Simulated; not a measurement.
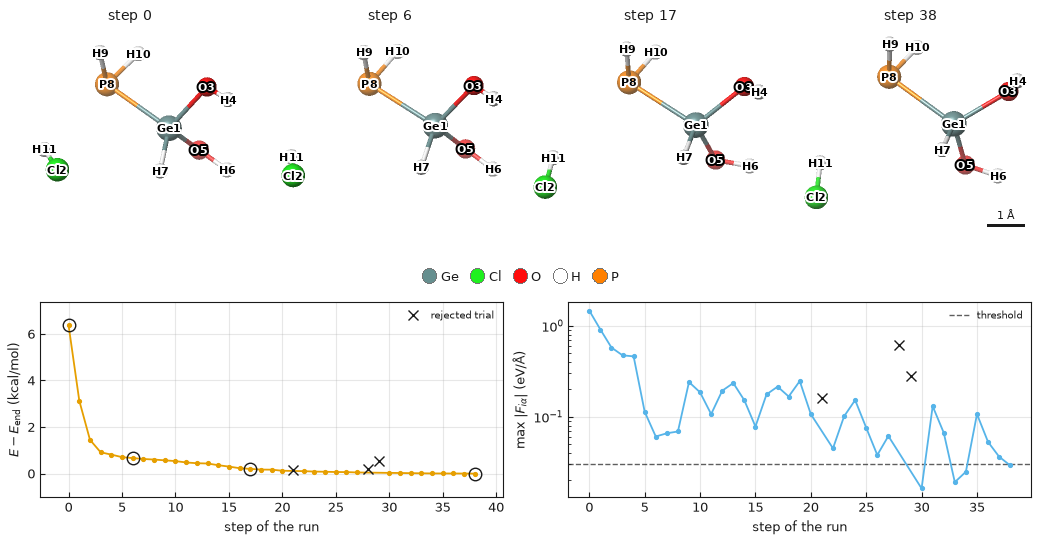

Frames of a relaxation of GePH6O2Cl, marked on the history of the run. Style: ball-and-stick. Shown at a tilt.

The run was meant to prepare an end point of a later path (reaction) calculation, from a guessed geometry; whether the relaxed structure still is that end point isn't judged here.

These are results of RHF/def2-SVP, not measurements.

Input file:
```yaml
crystal:
  periodic: [false, false, false]
  atoms:
    - { symbol: Ge, position_ang: [0.349709, 0.436855, -0.140783] }
    - { symbol: Cl, position_ang: [0.128483, -0.12836, 3.245736] }
    - { symbol: O, position_ang: [1.572855, -0.224202, -1.232293] }
    - { symbol: H, position_ang: [1.430221, -1.091478, -1.577905] }
    - { symbol: O, position_ang: [-0.862379, 1.318618, -1.074577] }
    - { symbol: H, position_ang: [-1.418801, 0.829562, -1.660466] }
    - { symbol: H, position_ang: [-0.3309, -0.747766, 0.5254] }
    - { symbol: P, position_ang: [1.331688, 2.121958, 1.048902] }
    - { symbol: H, position_ang: [2.570789, 1.4787, 1.247689] }
    - { symbol: H, position_ang: [1.707972, 2.850444, -0.096493] }
    - { symbol: H, position_ang: [0.250463, 1.18797, 3.24949] }
basis:
  gaussian: { orbitals: def2-SVP }
hamiltonian:
  xc: hf
relax:
  f_tol: 0.03
  max_steps: 50
output:
  orbitals: {}
```

Run as
```bash
dft run input.yaml --threads 4 --pin off --max-ram 5120MiB --backend cpu --events-out ev --progress --plain --runs-dir out
```

What happens along the run?

Over 35 accepted moves (38 points after the start) the energy falls by 6.36 kcal/mol. Largest force component: 1.5 eV/Å at the start, 0.029 eV/Å at the end. The line search rejected the trial steps at points 21, 28, 29 of the run, counted from 0. The forces were under the threshold at step 30 (counted from 0), but the run went on from there. The largest move after the best rigid fit is that of Cl2, 1.18 Å. By element the largest moves are Cl 1.18 Å, O 0.80 Å, H 0.79 Å, P 0.40 Å, Ge 0.23 Å. Some distances before and after: Ge1–Cl2 3.440 → 4.289 Å, Cl2–H11 1.322 → 1.274 Å, Ge1–P8 2.285 → 2.321 Å, Ge1–O5 1.766 → 1.752 Å. Bond angles that change, for instance: H7–Ge1–P8 122.6° → 112.0°, O3–Ge1–P8 107.5° → 114.1°, O3–Ge1–O5 109.6° → 104.6°. Among other motions, groups turn about Ge1–O3 by about 55°, Ge1–O5 by about 35°, Ge1–P8 by about 20°. Cost: 53 s on 4 threads of AMD EPYC 7B13 (Zen 3), on a shared host, peak memory 0.34 GiB. From step 0 to 6: Cl2 moves most (0.69 Å), energy −5.70 kcal/mol. From step 6 to 17: Cl2 moves most (0.55 Å), energy −0.47 kcal/mol. From step 17 to 38: Cl2 moves most (0.51 Å), energy −0.20 kcal/mol.

```tsv
step	E − E(0), kcal/mol	largest force component, eV/Å	note
0	0.00	1.4729	
1	-3.23	0.9132	
2	-4.91	0.5786	
3	-5.45	0.4751	
4	-5.55	0.4626	
5	-5.66	0.1137	
6	-5.70	0.0608	
7	-5.73	0.0660	
8	-5.76	0.0691	
9	-5.79	0.2414	
10	-5.83	0.1861	
11	-5.88	0.1072	
13	-5.93	0.2354	
14	-6.00	0.1519	
16	-6.13	0.1767	
17	-6.16	0.2150	
19	-6.19	0.2475	
20	-6.24	0.1070	
22	-6.26	0.0451	
23	-6.28	0.1013	
25	-6.29	0.0760	
26	-6.30	0.0381	
28	-6.17	0.6196	rejected
29	-5.80	0.2835	rejected
31	-6.34	0.1310	
32	-6.34	0.0669	
34	-6.36	0.0249	
35	-6.36	0.1072	
37	-6.36	0.0365	
38	-6.36	0.0292
```

Limits of the set-up: the start holds two separate molecules, 2.6 Å apart at their closest, whose relative position is a soft coordinate and is computed without a dispersion correction; Hartree-Fock leaves out electron correlation.
